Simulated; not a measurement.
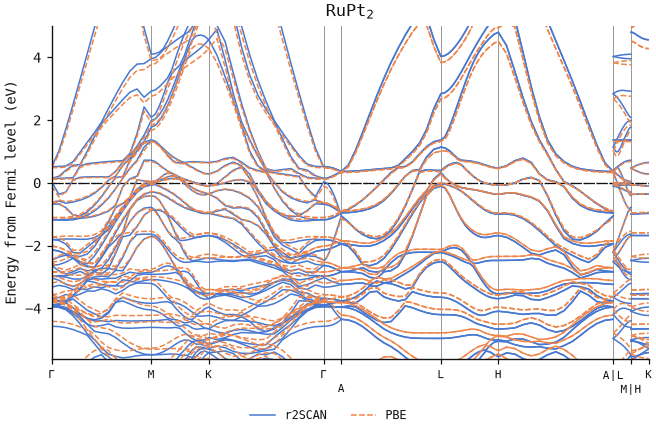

Band structures of RuPt₂, space group P6_3/mmc, 6 atoms in the cell, by two methods on the same cell. Each is counted from its own Fermi level.

Q: How do the methods compare?

A: Both give a metal. The 17 bands that come within 1 eV of the Fermi level differ by 0.09 eV on average and by 0.43 eV at most (between K and Γ).

Settings. r2SCAN: DFT r2SCAN, scalar-relativistic, plane waves, PAW, no spin polarisation, 18×18×4 k mesh, 500 eV cutoff. PBE: DFT PBE, scalar-relativistic, plane waves, PAW, no spin polarisation, 18×18×4 k mesh, 420 eV cutoff.

The structure is an invented one, so it need not be a known or stable phase. Spin-orbit coupling is left out, which matters for Pt.

Of two timed runs behind this (inputs of 6 atoms), the shorter took 63 s of wall time and the longer 1.8 min, on one thread of Intel Xeon 6975P-C (Granite Rapids). The hosts were shared, and the program was a development build.
